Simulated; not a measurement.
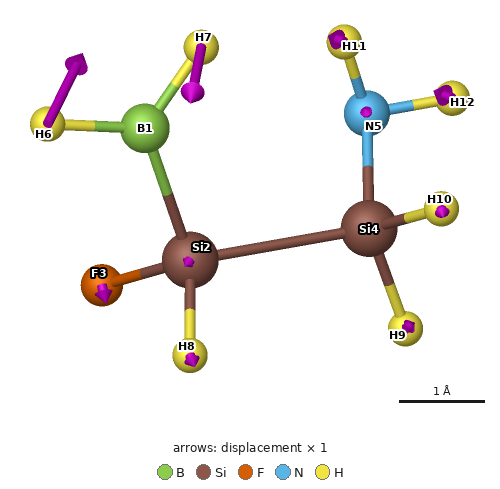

A relaxation of BSi₂NH₇F (coarse preliminary run). The starting structure is drawn; purple arrows show the displacements, at their true length. The two geometries are superimposed by the best rigid fit.

The picture is a ball-and-stick view, seen at a tilt.

The start comes from a force field.

The calculation used an electronic-structure code, RKS PBE-D4/def2-SVP.

The input:
```yaml
crystal:
  periodic: [false, false, false]
  atoms:
    - {symbol: B, position_ang: [-1.596500, 1.217100, 0.525400]}
    - {symbol: Si, position_ang: [-1.173500, -0.244200, -0.616300]}
    - {symbol: F, position_ang: [-1.135500, 0.263700, -2.237000]}
    - {symbol: Si, position_ang: [0.901400, -1.015500, -0.001900]}
    - {symbol: N, position_ang: [2.055300, 0.257500, -0.189900]}
    - {symbol: H, position_ang: [-2.670900, 1.838800, 0.346300]}
    - {symbol: H, position_ang: [-0.880700, 1.619600, 1.368900]}
    - {symbol: H, position_ang: [-2.140400, -1.284000, -0.479600]}
    - {symbol: H, position_ang: [1.194200, -2.149100, -0.810800]}
    - {symbol: H, position_ang: [0.769700, -1.459600, 1.428600]}
    - {symbol: H, position_ang: [1.777500, 1.024400, 0.515000]}
    - {symbol: H, position_ang: [2.976400, -0.123900, 0.185400]}
basis:
  gaussian: {orbitals: def2-SVP}
hamiltonian: {xc: pbe, dispersion: d4}
relax: {f_tol: 0.03, max_steps: 200}
```

Command:
```bash
dft run in.yaml --threads 4 --pin off --events-out ev --progress --plain --max-ram 10444MiB
```

Q: Atoms of which element are displaced furthest, and by how much?

A: Hydrogen: up to 1.34 Å, against 0.23 Å for fluorine.

Q: What did the optimiser do to the structure, and how much energy did it gain?

A: Over 18 accepted moves (20 points after the start) the energy falls by 0.790 eV. The largest force component goes from 2.1 to 0.013 eV/Å. The line search rejected the trial steps at points 8, 16 of the run, counted from 0. The largest move after the best rigid fit is that of H6, 1.34 Å. Largest moves by element: H 1.34 Å, F 0.23 Å, Si 0.11 Å, N 0.10 Å, B 0.06 Å. Among the contacts that change: Si2–Si4 2.297 → 2.383 Å, Si4–H9 1.423 → 1.506 Å, Si2–H8 1.426 → 1.509 Å, B1–Si2 1.902 → 1.974 Å. Bond angles that change, for instance: Si4–N5–H11 106.3° → 119.8°, Si4–N5–H12 106.0° → 118.7°, Si2–B1–H7 123.9° → 117.1°. Among other motions, groups turn about B1–Si2 by about 75°. The run took 29 s on 4 threads of Arm Neoverse V1, with other jobs on the host.
